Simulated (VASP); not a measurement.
# 2H-MoTe2 monolayer and its bilayer, part 3 of 8

Aim: relax 2H-MoTe2 monolayer, place its levels against the vacuum, then find how two sheets stack and bind.

VASP 6.6.1, plane waves and PAW; the level of theory is named at each step.

So far. Step 2 (Relaxing the monolayer): The run ended after 6 ionic steps, 0.004 eV below its first step, once forces and stress met EDIFFG = -0.015. Step 3 (A second relaxation): The start already met the threshold, so nothing moved.

### Step 4. Potential and states of the slab

Level of this step: r2SCAN with rVV10, no spin polarisation; plane waves and PAW (Mo, Te) (VASP).

A static run writes the electrostatic potential without exchange and correlation (LVHAR), which is flat in the vacuum and gives the level to count from. The dipole correction cancels the field that unlike faces would set up across the vacuum.

Input file INCAR:

```
SYSTEM = Te2Mo
PREC = Normal
ENCUT = 350
EDIFF = 1E-06
NELM = 120
ISMEAR = 0
SIGMA = 0.03
LREAL = .FALSE.
ALGO = Normal
METAGGA = R2SCAN
LUSE_VDW = .TRUE.
IVDW_NL = 2
BPARAM = 11.95
CPARAM = 0.0093
LASPH = .TRUE.
NBANDS = 15
LORBIT = 11
LWAVE = .FALSE.
LCHARG = .TRUE.
IDIPOL = 3
LDIPOL = .TRUE.
DIPOL = 0.5 0.5 0.5
LVHAR = .TRUE.
LVACPOTAV = .TRUE.
NEDOS = 1500
LELF = .TRUE.
```

Input file POSCAR:

```
Te2Mo
1.0
    3.5382697303      0.0000000000      0.0000000000
   -1.7691348651      3.0642314718      0.0000000000
    0.0000000000      0.0000000000     22.0000000000
Mo Te
1 2
Direct
    0.3333333333      0.6666666667      0.5000000000
    0.6666666667      0.3333333333      0.4183914073
    0.6666666667      0.3333333333      0.5816085927
```

Input file KPOINTS:

```
Automatic mesh
0
Gamma
12 12 1
0 0 0
```

Input file KPOINTS_OPT:

```
Line mode
14
Line-mode
Reciprocal
  0.00000000   0.00000000   0.00000000 GAMMA
  0.50000000   0.00000000   0.00000000 M

  0.50000000   0.00000000   0.00000000 M
  0.33333333   0.33333333   0.00000000 K

  0.33333333   0.33333333   0.00000000 K
  0.00000000   0.00000000   0.00000000 GAMMA
```

Potentials, in the order of the species: Mo and Te (PBE family, release 64).

Launch:

```
mpirun -np 4 vasp_std
```

The program printed:

```text
[banner, memory and clock lines left out]
running    4 mpi-ranks, on    1 nodes
 distrk:  each k-point on    4 cores,    1 groups
 distr:  one band on    1 cores,    4 groups

 POSCAR found type information on POSCAR MoTe
 POSCAR found :  2 types and       3 ions
 [... a notice as in an earlier step ...]

 [... a notice as in an earlier step ...]

 LDA part: xc-table for (None), standard interpolation
|                                                                             |
|           W    W    AA    RRRRR   N    N  II  N    N   GGGG   !!!           |
|           W    W   A  A   R    R  NN   N  II  NN   N  G    G  !!!           |
|           W    W  A    A  R    R  N N  N  II  N N  N  G       !!!           |
|           W WW W  AAAAAA  RRRRR   N  N N  II  N  N N  G  GGG   !            |
|           WW  WW  A    A  R   R   N   NN  II  N   NN  G    G                |
|           W    W  A    A  R    R  N    N  II  N    N   GGGG   !!!           |
|                                                                             |
|     The number of bands has been changed from the values supplied in        |
|     The orbitals not found in the WAVECAR file will be initialized with     |
|     random numbers, which is usually adequate. For correlated               |
|     calculations, however, you should redo the groundstate calculation.     |
|     I found NBANDS = 15. Now, NBANDS = 16.                                  |
|                                                                             |

 POSCAR, INCAR and KPOINTS ok, starting setup
 FFT: planning ... GRIDC
 FFT: planning ... GRID_SOFT
 FFT: planning ... GRID
 WAVECAR not read
 entering main loop
       N       E                     dE             d eps       ncg     rms          rms(c)
Total rVV10 correction in eV:      0.6620142    29.8997761
DAV:   1     0.334769236034E+02    0.33477E+02   -0.47799E+03   608   0.601E+02
DAV:   2    -0.711836354689E+02   -0.10466E+03   -0.97118E+02   904   0.129E+02
DAV:   3    -0.796319281611E+02   -0.84483E+01   -0.83543E+01   824   0.450E+01
DAV:   4    -0.798075747302E+02   -0.17565E+00   -0.17547E+00   792   0.810E+00
DAV:   5    -0.798110855902E+02   -0.35109E-02   -0.35108E-02   976   0.108E+00    0.159E+01
Total rVV10 correction in eV:      0.6545949    29.9002439
DAV:   6    -0.774624635572E+02    0.23486E+01   -0.38097E+00   768   0.119E+01    0.824E+00
Total rVV10 correction in eV:      0.6503221    29.9041247
DAV:   7    -0.773576005343E+02    0.10486E+00   -0.29939E+00   768   0.124E+01    0.594E+00
Total rVV10 correction in eV:      0.6495670    29.9038217
DAV:   8    -0.771051287334E+02    0.25247E+00   -0.47119E-01   760   0.519E+00    0.830E-01
Total rVV10 correction in eV:      0.6508214    29.9037417
DAV:   9    -0.771256551165E+02   -0.20526E-01   -0.64552E-02   728   0.154E+00    0.453E-01
Total rVV10 correction in eV:      0.6523082    29.9034272
DAV:  10    -0.771261514136E+02   -0.49630E-03   -0.22630E-03   752   0.353E-01    0.254E-01
Total rVV10 correction in eV:      0.6543082    29.9028050
DAV:  11    -0.771274129710E+02   -0.12616E-02   -0.14192E-03   680   0.242E-01    0.151E-01
Total rVV10 correction in eV:      0.6545897    29.9024818
DAV:  12    -0.771277846482E+02   -0.37168E-03   -0.96139E-05   712   0.644E-02    0.670E-02
Total rVV10 correction in eV:      0.6560669    29.9014222
DAV:  13    -0.771289959475E+02   -0.12113E-02   -0.80311E-04   616   0.159E-01    0.485E-02
Total rVV10 correction in eV:      0.6561773    29.9011552
DAV:  14    -0.771291463728E+02   -0.15043E-03   -0.30590E-05   736   0.351E-02    0.182E-02
Total rVV10 correction in eV:      0.6568970    29.9003711
DAV:  15    -0.771295946287E+02   -0.44826E-03   -0.18324E-04   648   0.822E-02    0.160E-02
Total rVV10 correction in eV:      0.6570617    29.9001756
DAV:  16    -0.771297079095E+02   -0.11328E-03   -0.18429E-05   728   0.255E-02    0.100E-02
Total rVV10 correction in eV:      0.6572274    29.8999265
DAV:  17    -0.771298815178E+02   -0.17361E-03   -0.43573E-05   696   0.303E-02    0.318E-03
Total rVV10 correction in eV:      0.6572485    29.8998338
DAV:  18    -0.771299462522E+02   -0.64734E-04   -0.14556E-05   752   0.173E-02    0.447E-03
Total rVV10 correction in eV:      0.6572509    29.8997935
DAV:  19    -0.771299690229E+02   -0.22771E-04   -0.36150E-06   728   0.907E-03    0.116E-03
Total rVV10 correction in eV:      0.6572486    29.8997827
DAV:  20    -0.771299731037E+02   -0.40808E-05   -0.33500E-07   680   0.355E-03    0.708E-04
Total rVV10 correction in eV:      0.6572463    29.8997773
DAV:  21    -0.771299751996E+02   -0.20959E-05   -0.19151E-07   536   0.362E-03    0.140E-04
Total rVV10 correction in eV:      0.6572456    29.8997772
DAV:  22    -0.771299752949E+02   -0.95310E-07   -0.71456E-08   520   0.244E-03
|                                                                             |
|           W    W    AA    RRRRR   N    N  II  N    N   GGGG   !!!           |
|           W    W   A  A   R    R  NN   N  II  NN   N  G    G  !!!           |
|           W    W  A    A  R    R  N N  N  II  N N  N  G       !!!           |
|           W WW W  AAAAAA  RRRRR   N  N N  II  N  N N  G  GGG   !            |
|           WW  WW  A    A  R   R   N   NN  II  N   NN  G    G                |
|           W    W  A    A  R    R  N    N  II  N    N   GGGG   !!!           |
|                                                                             |
|     Did not find any points to average over, which means that no vacuum     |
|     field-free region was found. Please increase the size of  your cell     |
|     in the dimension of the dipole correction to obtain accurate            |
|     workfunction values.                                                    |
|                                                                             |

Total rVV10 correction in eV:      0.6572444    29.8997785
Total rVV10 correction in eV:      0.6572448    29.8997776
   1 F= -.77129975E+02 E0= -.77129975E+02  d E =-.762388E-11
 Start KPOINTS_OPT (optional k-point list driver)
k-point batch [1-19\42]
       N       E                     dE             ncg
DAV:   1     0.100991856773E+03   -0.55511E+04      608
DAV:   2    -0.183562091878E+04   -0.19366E+04      952
DAV:   3    -0.200073804085E+04   -0.16512E+03      808
DAV:   4    -0.200442149379E+04   -0.36835E+01      816
DAV:   5    -0.200447769044E+04   -0.56197E-01      944
DAV:   6    -0.200447900023E+04   -0.13098E-02      888
DAV:   7    -0.200447902572E+04   -0.25481E-04      912
DAV:   8    -0.200447902633E+04   -0.61904E-06      648
[...]
k-point batch [39-42\42]
       N       E                     dE             ncg
DAV:   1     0.644373463023E+04   -0.11352E+03      128
DAV:   2     0.608881433333E+04   -0.35492E+03      168
DAV:   3     0.605049026229E+04   -0.38324E+02      192
DAV:   4     0.604955152453E+04   -0.93874E+00      160
DAV:   5     0.604953704579E+04   -0.14479E-01      184
DAV:   6     0.604953664916E+04   -0.39662E-03      176
DAV:   7     0.604953663713E+04   -0.12031E-04      200
DAV:   8     0.604953663682E+04   -0.30836E-06      120
```

Elapsed: 84 s, on 4 MPI ranks of AMD EPYC 7R43, shared host; peak memory 0.63 GiB; 5.5 min of CPU time.

From OUTCAR (step 4):

```text
The static configuration has the point symmetry D_3h.

 Found     19 irreducible k-points:

   k-points           NKPTS =     19   k-points in BZ     NKDIM =     19   number of bands    NBANDS=     16

   NELECT =      18.0000    total number of electrons

 E-fermi :  -1.2591

 k-point     1 :       0.0000    0.0000    0.0000
  band No.  band energies     occupation
    ...
      5      -3.1890      2.00000
      6      -3.1890      2.00000
      7      -2.3659      2.00000
      8      -2.3659      2.00000
      9      -1.8644      2.00000
     10       1.8879      0.00000
     11       1.8879      0.00000
     12       2.1820      0.00000
     13       2.1820      0.00000
     14       3.3061      0.00000
    ...

 k-point     2 :       0.0833    0.0000    0.0000
  band No.  band energies     occupation
    ...
      5      -3.4044      2.00000
      6      -3.1067      2.00000
      7      -2.5001      2.00000
      8      -2.2649      2.00000
      9      -1.8754      2.00000
     10       1.5097      0.00000
     11       1.6412      0.00000
     12       1.9625      0.00000
     13       1.9731      0.00000
     14       3.4545      0.00000
    ...

  Total       -0.0051983     -0.0051983     -0.0929415     -0.0000000      0.0000000      0.0000000
  in kB       -0.0349167     -0.0349167     -0.6242884     -0.0000000      0.0000000      0.0000000
  external PRESSURE =      -0.2313739 kB  Pullay stress =       0.0000000 kB

 POSITION                                       TOTAL-FORCE (eV/Angst)
 -----------------------------------------------------------------------------------
     -0.00000      2.04282     11.00000        -0.000000      0.000000      0.000000
      1.76913      1.02141      9.20461         0.000000      0.000000      0.007759
      1.76913      1.02141     12.79539         0.000000     -0.000000     -0.007759
 -----------------------------------------------------------------------------------
    total drift:                                0.000001     -0.000000      0.000000

  FREE ENERGIE OF THE ION-ELECTRON SYSTEM (eV)
  ---------------------------------------------------
  free  energy   TOTEN  =       -77.1299752949 eV

  energy  without entropy=      -77.1299752949  energy(sigma->0) =      -77.12997529

 vacuum level on the upper side and lower side of the slab         3.695         3.695

[... 10 parts as in an earlier step ...]

[... 4 further parts left out ...]
```

Numbers from this step:

```
Fermi energy                                      : -1.259 eV
least gap on mesh and path                        : 1.172 eV
least direct gap on mesh and path                 : 1.172 eV
vacuum levels                                     : 3.695, 3.695 eV
ionisation potentials of the upper and lower face : 5.079, 5.079 eV
electron affinities of the upper and lower face   : 3.907, 3.907 eV
```

The electronic bands at the labelled points (eV, zero at the valence-band top; v1 is the highest filled band, c1 the lowest empty one):

```tsv
point	v4	v3	v2	v1	c1	c2	c3	c4
Γ	-1.81	-0.98	-0.98	-0.48	3.27	3.27	3.57	3.57
M	-2.48	-1.75	-0.79	-0.40	1.49	1.87	3.58	3.88
K	-3.14	-3.13	-1.86	0.00	1.17	2.04	2.68	4.35
Γ	-1.81	-0.98	-0.98	-0.48	3.27	3.27	3.57	3.57
```

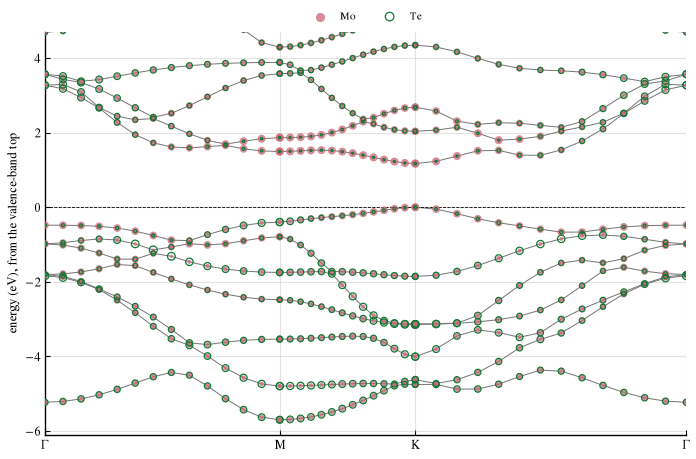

Electronic bands along the path; dots are coloured as in the legend, and their area grows with the weight.

Zero at the Fermi level. Planar average of the electrostatic potential against height:

```tsv
height (Å)	planar average of the electrostatic potential (eV)
0	4.95
2	4.95
4	4.95
6	4.95
8	2.66
10	-5.70
12	-5.70
14	2.66
16	4.95
18	4.95
20	4.95
```

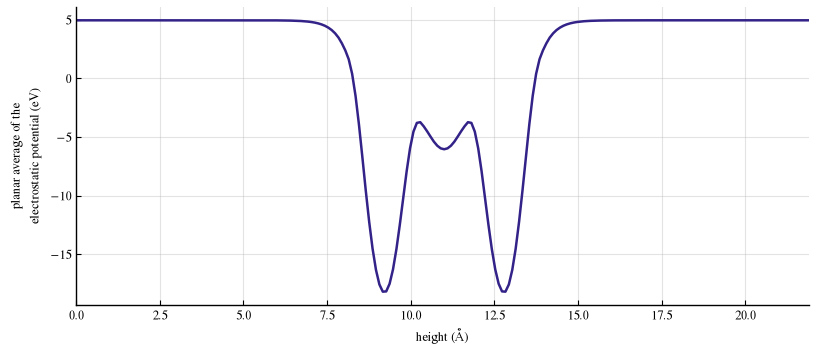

Planar average of the electrostatic potential against height.

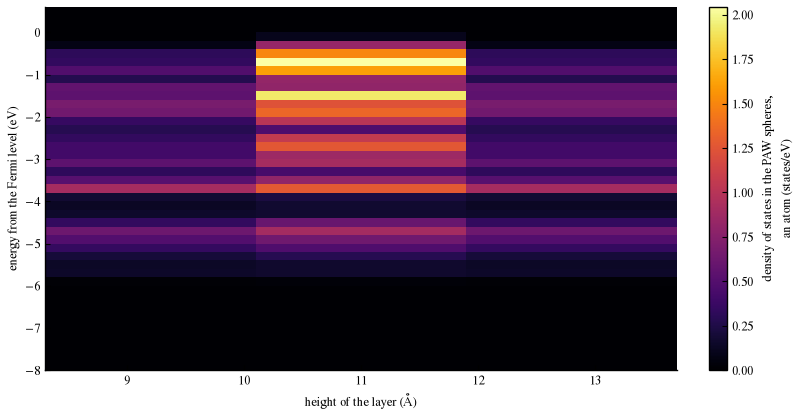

Density of states in the PAW spheres, an atom over height of the layer and energy from the Fermi level.

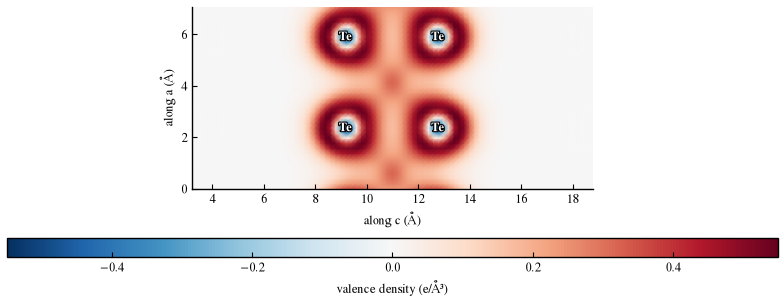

Valence density in the ca plane at fractional y = 0.333, with atoms of Te within 0.2 Å of it. It is the smooth field of the valence electrons, not physical close to the nuclei. The far vacuum is left out of the map.

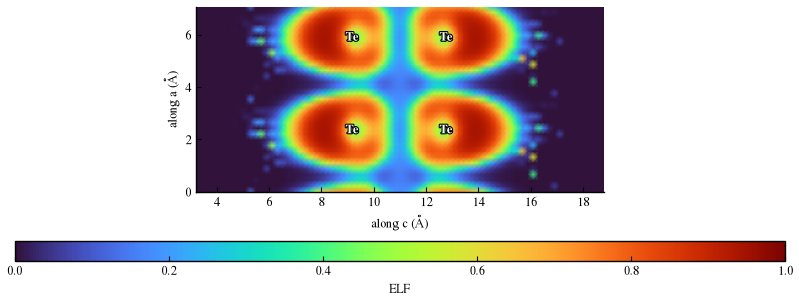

ELF in the ca plane at fractional y = 0.333, with atoms of Te within 0.2 Å of it. It is the smooth field of the valence electrons, not physical close to the nuclei. The far vacuum is left out of the map.

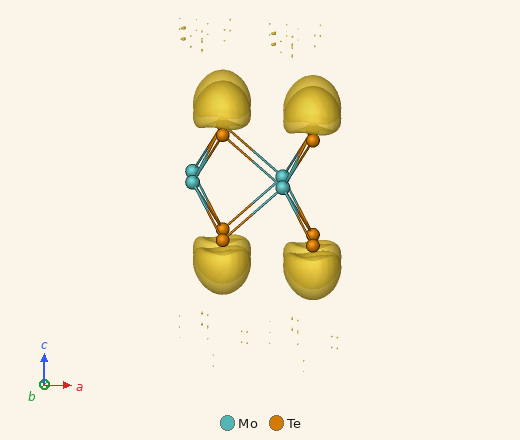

Surface of ELF = 0.85. 2×2×1 cells are drawn.

The map of layer states is cut here 0.5 eV above the Fermi level, so it leaves out the states above that.

The vacuum level lies 5.08 eV above the highest filled level at the upper face; both faces agree, as the slab has next to no dipole.

The program found no field-free point at its default tolerance, but its printed level agrees with the flat part of the planar average.

(Continued in part 4 of 8.)

[Lines on the potential files, build, host, timing and source positions are cut from VASP's logs without a mark.]

[Logs are printed without paths, hosts, clocks, repeated set-up lines and the standing remarks that a program may print on its own settings, such as how far it seeks lower states.]

[Hosts, paths, dates, database ids (printed as entryN), source tags and the programs' standing remarks are cut or masked in the printed files.]

[Runs that stopped without an error message from VASP are left out.]

[In band tables of VASP the shares of atoms and orbitals are scaled to a sum of 1 inside the atoms' spheres.]
